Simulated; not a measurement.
# Tl₂S seen along its three axes

Tl₂S in the tetragonal space group P4/nmm, a = 4.734 Å and c = 7.312 Å. This is the relaxed structure, by PBEsol.

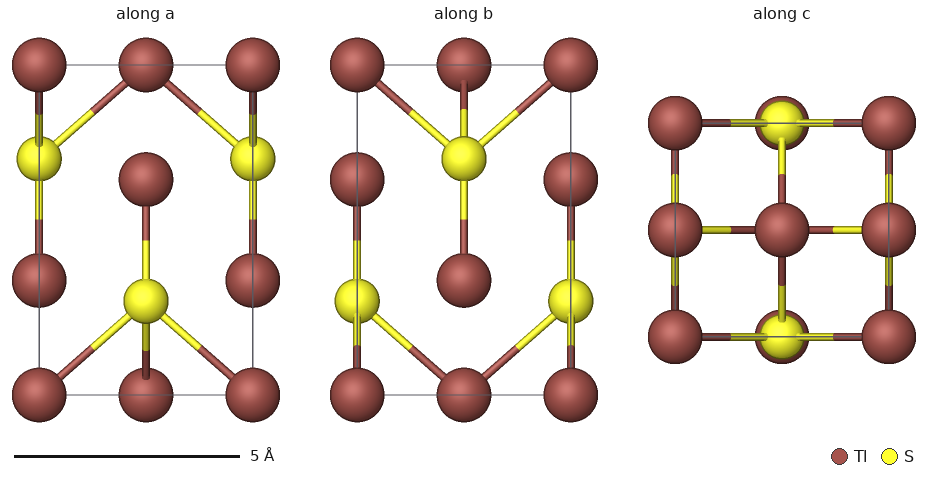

Down c the outline of the cell is a square, 4.73 Å on a side. The other two views show the cell's height c = 7.31 Å.

Atoms that lie behind one another merge in such a view: the 18 balls drawn show at 12 places down a, 12 places down b and 9 places down c.

This arrangement was built for the calculation; it isn't taken from a measured crystal.

Measured cost: 17 s on 8 threads of Arm Neoverse N1, shared host (cell relaxation, PBEsol, Tl2S, 6 atoms, k-mesh 8×8×6, cutoff 420 eV).
